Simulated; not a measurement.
Single-point calculation, with input and output: Al₃N₄

- system: Al₃N₄ (Immm, 7 atoms in the cell)
- method: DFT PBE, scalar-relativistic, plane waves, PAW, spin-polarised

The structure was made by swapping elements on the sites of another compound; it need not be a known phase. It belongs to a series of runs on one base structure; here: V3B4 type (Immm, No. 71). Figures and captions count atoms from 1; the log counts them from 0 in places.

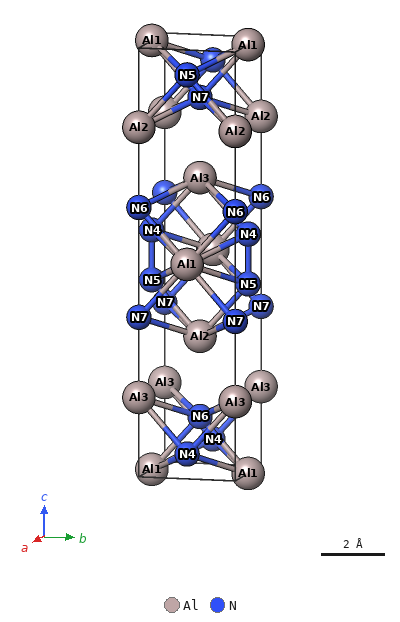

The structure (ball-and-stick view of the cell 2 times as large as that of the calculation, set on its symmetry axes, seen slightly off an axis; atoms are numbered from 1 in the order of the input).

## The input
```yaml
crystal:
  lattice:
    - [-1.5666189218, 1.5897037284, 6.9149488913]
    - [1.5666189218, -1.5897037284, 6.9149488913]
    - [1.5666189218, 1.5897037284, -6.9149488913]
  atoms:
    - { symbol: Al, position: [0.0, 0.5, 0.5] }
    - { symbol: Al, position: [0.815, 0.815, 0.0] }
    - { symbol: Al, position: [0.185, 0.185, 0.0] }
    - { symbol: "N", position: [0.558, 0.058, 0.5], spin: 1.0 }
    - { symbol: "N", position: [0.442, 0.942, 0.5], spin: 1.0 }
    - { symbol: "N", position: [0.628, 0.628, 0.0], spin: 1.0 }
    - { symbol: "N", position: [0.372, 0.372, 0.0], spin: 1.0 }
basis:
  ecutwfc: 420
kpoints:
  mp_grid: { grid: [8, 8, 8] }
hamiltonian:
  xc: pbe
scf:
  occupations: { method: gaussian, width: 0.1 }
  lower_state_search: "off"
output:
  forces: true
  stress: true
  eigenvalues: true
  populations: true
magnetization:
  spin_polarized: true
```

Launch command:
```bash
dft run input.yaml --threads 1 --pin off --max-ram 2560MiB --backend cpu --events-out ev --progress --plain --runs-dir out
```

## What the program printed
```
basis.fft_grid_basis auto: the FFT boxes are laid along the combinations [[1, 0, 1], [0, 1, 1], [0, 0, 1]] of the cell's own vectors, 3.179, 3.133 and 7.266 Å long. The dense box has 24×24×50 points. Along the cell's own vectors, as sized, it would have 50×50×50, 4.34 times as many. Of the 8 symmetry operations that the crystal satisfies within crystal.symmetry.tolerance (time reversal apart; of a slab, those that keep its plane) the dense box along the cell's own vectors carries 8, and the one as laid loses 6 of those. basis.fft_grid_basis: typed keeps the cell's own vectors: state it where this run's energies or levels are differenced outside the engine with another run's, or held beside a run that keeps those vectors.
Engine: dft, aarch64-unknown-linux-gnu
Pseudopotentials: kind: paw
Pseudopotential: Al, paw, valence charge 3, recommended cutoff 420 eV (normal), Al.paw
Pseudopotential: N, paw, valence charge 5, recommended cutoff 420 eV (normal), N.paw
Functional definition: PBE
  parameter kappa = 0.804
  parameter beta = 0.06672455060314922
  exchange = pbe_x(kappa = kappa, mu = beta*pi^2/3)
  correlation = pbe_c(beta = beta)
Crystal: 7 atoms, lattice volume = 68.886 Å³
Basis set: ecut = 420 eV, 1347 PW (Γ), FFT grids on a1+a3, a2+a3, a3, exchange–correlation on 48×48×100 points (8 copies of the dense FFT grid, shifted against one another)
Bands: 24, of which v1, the nominal top of the filled ones, is band 15 counted from 1 (14 counted from 0)
Symmetry: 8 space group operations
Space group: Immm (ITA 71), of the structure as read, at distance tolerance 4.1e-5 Å
Magnetic group: BNS 71.533 (UNI 631), of the structure as read, at distance tolerance 4.1e-5 Å
k-points: 95 of 512
Non-local potential: Al, projectors of the file, l = 0: 2, l = 1: 2, l = 2: 1
Non-local potential: N, projectors of the file, l = 0: 2, l = 1: 2, l = 2: 1
PAW form: soft (Blöchl's): semilocal exchange-correlation on the pseudo side does not see the compensation charge
PAW one-centre angular grid: Al, 110 points (default); XC on 64 Gauss nodes
PAW one-centre angular grid: N, 110 points (default); XC on 64 Gauss nodes
Initial density: superposition of atomic densities (chi_scale 0.1, normalization cell, long waves kept (reshape's long-wave potential 0.65 eV rms))
Starting moments: Σ|m| = 4 μB on 4 of 7 sites
Initial wavefunctions: pseudopotential atomic-orbital guess
Functional: x = pbe(κ = 0.804, μ = 0.2195149727645171), c = pbe(β = 0.06672455060314922)
SCF iter   1: F=—  HF=-3139.370954 eV  |F-HF|=—  |Δ(HF+E_count)|=         —  Δρ=5.70e-2 (↑5.15e-2 ↓5.70e-2)  dr2=1.32e1  dr2_m=9.08e-1  M=1.256 μB ∫|m|=1.375 μB  β_m=0.30  ethr=3.10e-3  ⟨swp⟩=5.7  Hψ=22111  notcnv=0  defer=2
preconditioner: auto → Kerker (q_TF=auto, 2.362 Å⁻¹)  [metal: Δε(μ)=0.011 eV  Ē_g=11.841 eV  σ=0.100 eV  W_gap=0.06  n_scr=12 (ndim 8)  ℏωp=24.1 eV  f_vac=0.000  D(μ)=2.38/eV (n_scr^D=20)]
spin=Collinear: Kerker preconditioning applied to the charge; magnetization (m = ρ↑ − ρ↓) channel mixes plain (no charge-response kernel on spin).
SCF iter   2: F=—  HF=-3138.614259 eV  |F-HF|=—  |Δ(HF+E_count)|=   7.57e-1  Δρ=4.09e-2 (↑3.79e-2 ↓4.09e-2)  dr2=6.46e0  dr2_m=5.81e-1  M=1.051 μB ∫|m|=1.167 μB  β_m=0.30  ethr=3.10e-3  ⟨swp⟩=2.3  Hψ=7823  notcnv=0  defer=611
SCF iter   3: F=—  HF=-3137.856293 eV  |F-HF|=—  |Δ(HF+E_count)|=   7.58e-1  Δρ=2.75e-2 (↑2.75e-2 ↓2.72e-2)  dr2=1.11e0  dr2_m=3.82e-1  M=0.892 μB ∫|m|=0.971 μB  β_m=0.30  ethr=3.10e-3  ⟨swp⟩=2.2  Hψ=6854  notcnv=0  defer=611
SCF iter   4: F=—  HF=-3137.752317 eV  |F-HF|=—  |Δ(HF+E_count)|=   1.04e-1  Δρ=2.15e-2 (↑2.15e-2 ↓1.96e-2)  dr2=3.52e-2  dr2_m=2.51e-1  M=0.734 μB ∫|m|=0.814 μB  β_m=0.30  ethr=3.10e-3  ⟨swp⟩=2.2  Hψ=7297  notcnv=0  defer=618
SCF iter   5: F=—  HF=-3137.818285 eV  |F-HF|=—  |Δ(HF+E_count)|=   6.60e-2  Δρ=1.69e-2 (↑1.69e-2 ↓1.63e-2)  dr2=1.23e-2  dr2_m=1.68e-1  M=0.615 μB ∫|m|=0.690 μB  β_m=0.30  ethr=1.21e-4  ⟨swp⟩=1.7  Hψ=5089  notcnv=0  defer=619
SCF iter   6: F=—  HF=-3137.862623 eV  |F-HF|=—  |Δ(HF+E_count)|=   4.43e-2  Δρ=1.35e-2 (↑1.31e-2 ↓1.35e-2)  dr2=1.35e-3  dr2_m=1.11e-1  M=0.525 μB ∫|m|=0.592 μB  β_m=0.30  ethr=4.25e-5  ⟨swp⟩=2.4  Hψ=6434  notcnv=0  defer=619
SCF iter   7: F=—  HF=-3137.893847 eV  |F-HF|=—  |Δ(HF+E_count)|=   3.12e-2  Δρ=1.09e-2 (↑1.09e-2 ↓1.08e-2)  dr2=3.54e-4  dr2_m=7.39e-2  M=0.453 μB ∫|m|=0.512 μB  β_m=0.30  ethr=4.66e-6  ⟨swp⟩=2.0  Hψ=6465  notcnv=0  defer=617
SCF iter   8: F=—  HF=-3137.914245 eV  |F-HF|=—  |Δ(HF+E_count)|=   2.04e-2  Δρ=8.96e-3 (↑8.96e-3 ↓8.80e-3)  dr2=9.12e-5  dr2_m=4.98e-2  M=0.393 μB ∫|m|=0.443 μB  β_m=0.30  ethr=1.22e-6  ⟨swp⟩=2.0  Hψ=6754  notcnv=0  defer=617
Mixer restart at iter 8: flushing history
spin-set hold released at iteration 8 (site moments contracting): the magnetisation degrees of freedom join the quasi-Newton model from the next iteration; the mixer history was flushed
SCF iter   9: F=—  HF=-3137.927829 eV  |F-HF|=—  |Δ(HF+E_count)|=   1.36e-2  Δρ=7.43e-3 (↑7.43e-3 ↓7.28e-3)  dr2=5.71e-5  dr2_m=3.41e-2  M=0.341 μB ∫|m|=0.384 μB  β_m=0.45  ethr=3.15e-7  ⟨swp⟩=2.0  Hψ=7362  notcnv=0  defer=617
SCF iter  10: F=—  HF=-3137.955053 eV  |F-HF|=—  |Δ(HF+E_count)|=   2.72e-2  Δρ=2.78e-3 (↑2.75e-3 ↓2.78e-3)  dr2=4.06e-5  dr2_m=4.83e-3  M=0.146 μB ∫|m|=0.166 μB  β_m=0.82  ethr=1.97e-7  ⟨swp⟩=3.0  Hψ=9246  notcnv=0  defer=617
SCF iter  11: F=—  HF=-3137.960115 eV  |F-HF|=—  |Δ(HF+E_count)|=   5.06e-3  Δρ=5.50e-4 (↑5.50e-4 ↓2.13e-4)  dr2=2.57e-4  dr2_m=5.66e-5  M=0.011 μB ∫|m|=0.014 μB  β_m=0.84  ethr=1.40e-7  ⟨swp⟩=3.0  Hψ=9223  notcnv=0  defer=618
SCF iter  12: F=—  HF=-3137.960163 eV  |F-HF|=—  |Δ(HF+E_count)|=   4.86e-5  Δρ=3.88e-4 (↑1.65e-4 ↓3.88e-4)  dr2=2.16e-4  dr2_m=1.28e-5  M=0.005 μB ∫|m|=0.006 μB  β_m=0.71  ethr=1.40e-7  ⟨swp⟩=2.2  Hψ=7075  notcnv=0  defer=610
SCF iter  13: F=—  HF=-3137.960140 eV  |F-HF|=—  |Δ(HF+E_count)|=   2.32e-5  Δρ=7.17e-5 (↑4.64e-5 ↓7.17e-5)  dr2=7.63e-7  dr2_m=2.09e-6  M=-0.001 μB ∫|m|=0.002 μB  β_m=0.86  ethr=1.40e-7  ⟨swp⟩=2.0  Hψ=6561  notcnv=0  defer=610
SCF iter  14: F=—  HF=-3137.960133 eV  |F-HF|=—  |Δ(HF+E_count)|=   6.67e-6  Δρ=2.68e-5 (↑1.81e-5 ↓2.68e-5)  dr2=7.10e-7  dr2_m=1.84e-7  M=0.001 μB ∫|m|=0.001 μB  β_m=0.81  ethr=2.63e-9  ⟨swp⟩=2.0  Hψ=6797  notcnv=0  defer=610
iter 15 did not close the SCF: its close was put off for a magnetic moment that had not settled (scf_convergence_deferred on its scf_iter line)
SCF iter  15: F=-3137.960134 eV  HF=-3137.960133 eV  |F-HF|=2.29e-8  |Δ(HF+E_count)|=   2.35e-8  Δρ=1.03e-5 (↑1.03e-5 ↓7.16e-6)  dr2=1.23e-8  dr2_m=4.64e-8  M=0.000 μB ∫|m|=0.000 μB  β_m=0.86  ethr=3.45e-10  ⟨swp⟩=8.4  Hψ=24129  notcnv=0
iter 16 did not close the SCF: its close was put off for a magnetic moment that had not settled (scf_convergence_deferred on its scf_iter line)
SCF iter  16: F=-3137.960134 eV  HF=-3137.960134 eV  |F-HF|=9.79e-10  |Δ(HF+E_count)|=   5.32e-8  Δρ=1.20e-6 (↑1.20e-6 ↓1.16e-6)  dr2=4.35e-10  dr2_m=7.03e-10  M=0.000 μB ∫|m|=0.000 μB  β_m=0.93  ethr=4.24e-11  ⟨swp⟩=1.5  Hψ=12303  notcnv=0
iter 17 did not close the SCF: its close was put off for a magnetic moment that had not settled (scf_convergence_deferred on its scf_iter line)
SCF iter  17: F=-3137.960134 eV  HF=-3137.960134 eV  |F-HF|=6.46e-11  |Δ(HF+E_count)|=   1.83e-9  Δρ=2.89e-7 (↑2.40e-7 ↓2.89e-7)  dr2=1.48e-11  dr2_m=4.05e-11  M=-0.000 μB ∫|m|=0.000 μB  β_m=0.97  ethr=1.50e-12  ⟨swp⟩=1.0  Hψ=12083  notcnv=0
SCF iter  18: F=-3137.960134 eV  HF=-3137.960134 eV  |F-HF|=0.00e0  |Δ(HF+E_count)|=  1.21e-10  Δρ=5.09e-8 (↑5.09e-8 ↓4.23e-8)  dr2=1.83e-12  dr2_m=9.61e-13  M=0.000 μB ∫|m|=0.000 μB  ethr=1.00e-12  ⟨swp⟩=1.0  Hψ=11362  notcnv=0
WARN: the starting moments were not kept: the SCF closed with an absolute magnetisation of 2.2e-6 μB, where they sum to 4 μB in size (4 sites). That is at most 0.1 of that sum. Measured as dr2_m measures the in/out step, that magnetisation stands 5.6e-13 eV from none, at or under the dr2_threshold of 1.0e-7 eV: it is no larger than a step whose dr2_m would equal this threshold. The system may hold no moment; this SCF shows only that its start led to no more than that. To try another start: raise the starting moments (crystal.atoms[].spin, magnetization.per_species, magnetization.initial_magnetization, or on a non-collinear deck that types none of these the spinor_matrix: blocks that start its atoms; where the total moment is fixed, keep their sum and leave initial_magnetization as it is; typed ones take the place of any that the run laid by itself, positive ones on a crystal's lanthanoids without a Hubbard term where scf.initial_density.shell_occupations: [] is typed) or, if the notice of its spin-set hold's release reads "site moments contracting" or "site moments show no strong build", lengthen the hold (scf.mixing.spin_hold: { on: { confirm: 4 } }). Each may lead to a state that holds a moment. A second SCF, from the converged charge density, with the starting moments and any scf.initial_density.shell_occupations laid on it anew, would have followed, and was not run: the deck does not ask for one (magnetization.retry_lost_moments is false, the default). To let it run, set magnetization.retry_lost_moments: true and run the deck again, where that key's refused combinations let it; where memory then withholds it, that run's warning says so.
SCF 1 converged in 18 iterations: F = -3137.960134 eV  dr2 = 1.83e-12
  greatest PAW one-centre occupation: 0.853 electrons in one spin orbital (limit 2), on the N atom at site 4 (counted from 0), in its partial waves of l = 0
```

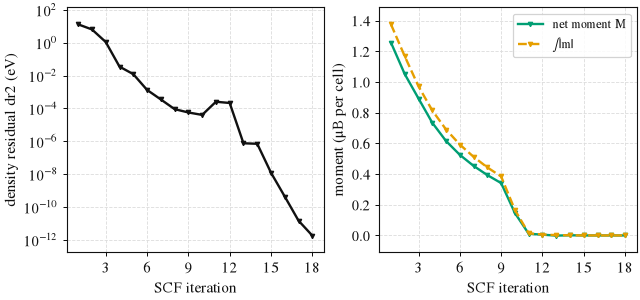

Convergence of the self-consistent field: density residual dr2 and magnetic moment against the SCF iteration. The residual comes down, with one marked jump up, by a factor of about 6, at step 11. The net moment goes from 1.3 to 0.0 μB per cell, and ∫|m| falls to zero.

```
SCF converged after 18 iterations
Magnetization: 0.0000 μB (14.5000 up, 14.5000 down)
Absolute magnetization: 0.0000 μB (∫|ρ↑−ρ↓|, with the PAW one-centre terms)
Spin contamination: 0.0000 ħ² per cell (⟨S²⟩ above its minimum at these occupations)
Per-site moments (μB) at R_I (Å): [(3.204745776846834e-7, 0.9783185075473899), (9.071941159697391e-8, 0.9764038169101301), (9.071941159155374e-8, 0.9764038169101297), (-6.311173401121782e-8, 0.6617606088974101), (-6.311173400021086e-8, 0.6617606088974101), (2.1561363295881102e-7, 0.7596609006923987), (2.1561363294769297e-7, 0.7596609006923987)]
Free energy (F): -3137.960134 eV
Harris-Foulkes:  -3137.960134 eV  (|F-HF|=0.00e0)
Internal energy: -3137.943151 eV  (E = F + TS)
E sigma→0 (E₀):  -3137.951642 eV
Entropy (-TS):   -0.016982 eV (-2.426 meV/atom)
Fermi energy:    10.728100 eV
--- Per-component energies (eV) ---
  E_band       = 78.470344
  E_kinetic    = 582.018577
  E_local      = -992.516100  (includes V_loc(G=0)·N_el)
  E_nonlocal   = 217.265488
  E_hartree    = 373.026770
  E_xc         = -360.351025
  E_vxc        = -393.771765  (∫ρ·V_xc dr)
  E_paw        = -1904.632784  (= ΣΔE_a)
  E_vpaw       = -80.579656  (= ΣTr[D̂ρ^β])
  E_aug_tail   = 0.000306  (compensation charges beyond the density's cutoff)
  E_ewald      = -1052.754383
  E_smearing   = -0.016982  (= −TS)
  E_closure    = 0.000000  (closes the sum)
  Σ components = -3137.960134   (vs F -3137.960134, Δ=0.00e0)
--- Forces (eV/Å), atoms counted from 1 ---
  atom   1  Al     0.00000000     0.00000000     0.00000000
  atom   2  Al     0.00000000     0.00000000     0.33304263
  atom   3  Al     0.00000000    -0.00000000    -0.33304263
  atom   4  N      0.00000000    -0.00000000    -2.03261367
  atom   5  N      0.00000000     0.00000000     2.03261367
  atom   6  N      0.00000000     0.00000000     3.12729129
  atom   7  N      0.00000000    -0.00000000    -3.12729129
  max |Σ_I F_I| component: 4.93e-32 eV/Å
--- Stress (GPa, compression-positive) ---
       36.449789      -0.000000       0.000000
       -0.000000     -21.434741      -0.000000
        0.000000      -0.000000      15.080689
  P = ⅓ Tr σ = 10.0319 GPa (100.319 kbar)
--- Band table (eV; the first three rows and the last of 190) ---
  k-point 0 ↑: bands = ["-10.1838", "-7.5682", "-4.4564", "0.5002", "2.6280", "2.8908", "4.0270", "4.4338", "5.5894", "5.7934", "7.1506", "7.6253", "9.0330", "10.4347", "10.6082", "10.7625", "10.8513", "12.7115", "12.9655", "15.0937", "16.2984", "16.8528", "17.5006", "17.5379"]
  k-point 1 ↑: bands = ["-9.9377", "-7.3001", "-4.4065", "-0.0348", "1.5777", "3.0361", "3.3790", "4.2135", "4.9715", "6.3303", "8.1464", "8.2357", "8.7376", "10.2407", "10.6348", "10.8399", "11.7904", "12.1227", "14.2649", "14.7825", "15.1651", "15.7565", "17.2671", "18.4768"]
  k-point 2 ↑: bands = ["-9.2821", "-6.5480", "-4.4682", "-1.2966", "0.8356", "1.9733", "3.5579", "3.9232", "4.4366", "6.0810", "7.4808", "8.1650", "8.8712", "10.2280", "11.3756", "11.9941", "12.2602", "12.5382", "14.1676", "14.2615", "15.0990", "15.6995", "16.7489", "17.0331"]
  k-point 94 ↓: bands = ["-10.1524", "-7.7307", "-4.0151", "-0.4873", "2.8633", "3.9920", "4.0017", "4.5028", "5.2869", "5.9244", "6.0078", "8.3311", "8.7479", "10.1707", "10.1966", "11.0607", "11.8690", "13.4426", "13.4982", "13.5981", "15.8899", "16.1729", "16.9073", "17.3958"]
--- Löwdin populations: 7 sites ---
  site symbol       q [e]    m [muB]
     0     Al      2.0068     0.0000
     1     Al      2.3690     0.0000
     2     Al      2.3690     0.0000
     3      N      5.3941    -0.0000
     4      N      5.3941    -0.0000
     5      N      5.5676     0.0000
     6      N      5.5676     0.0000
  spilling = 0.011440 (of n_electrons = 29.000000)
```

## File populations.tsv
```
# site	symbol	l	j	q_up	q_dn
# orbitals = lowdin
# n_electrons = 29.000000
# spilling = 0.011440
0	Al	0_3S	-	0.375068	0.375068
0	Al	1_3P	-	0.628325	0.628324
1	Al	0_3S	-	0.406442	0.406442
1	Al	1_3P	-	0.778055	0.778055
2	Al	0_3S	-	0.406442	0.406442
2	Al	1_3P	-	0.778055	0.778055
3	N	0_2S	-	0.865103	0.865103
3	N	1_2P	-	1.831962	1.831962
4	N	0_2S	-	0.865103	0.865103
4	N	1_2P	-	1.831962	1.831962
5	N	0_2S	-	0.878549	0.878549
5	N	1_2P	-	1.905251	1.905250
6	N	0_2S	-	0.878549	0.878549
6	N	1_2P	-	1.905251	1.905250
```

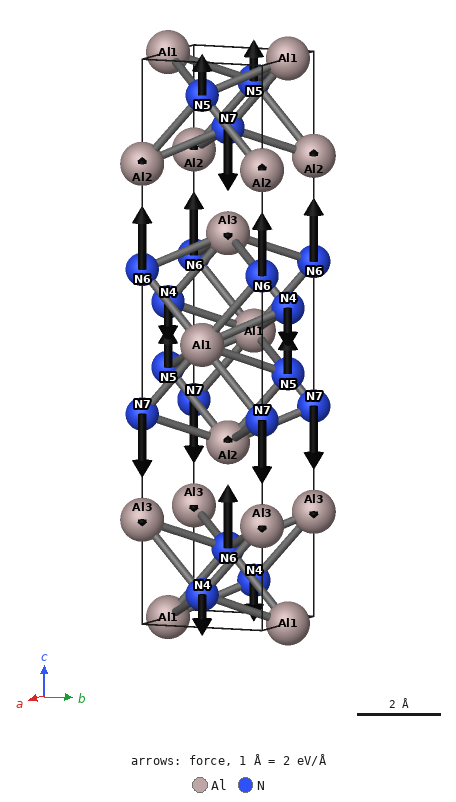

Forces on the atoms as black arrows (ball-and-stick view of the cell 2 times as large as that of the calculation, set on its symmetry axes, seen slightly off an axis; atoms are numbered from 1 in the order of the input). The largest act on N6, N7 (3.13 eV/Å); N4, N5 (2.03 eV/Å). The geometry is not a stationary point of this energy.

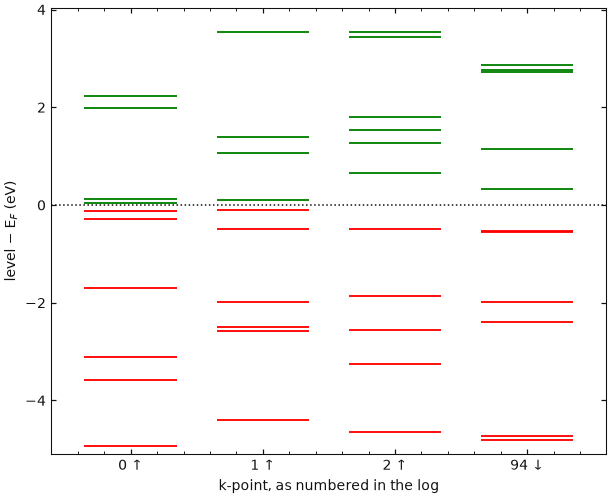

Kohn–Sham levels near the Fermi level (dotted) at the few k-points that the log prints; levels within 0.02 eV of each other stand side by side. The system is metallic on the full mesh.

## Summary

```csv
quantity,value
outcome,converged
space group (tolerance 0.01 Å),Immm (71)
electrons treated,29
free energy,−3137.9601 eV
Fermi energy,10.728 eV
gap on the k-point mesh,none (metallic)
net moment of the cell,0.00 μB
integrated absolute moment,0.00 μB
pressure,10.03 GPa
largest force (length of the vector),3.127 eV/Å
hardware,"1 thread of Arm Neoverse V1, 24 GiB of memory available, shared host"
wall time,35 s
peak memory,0.46 GiB
```

The program warns: some starting moments were not kept.
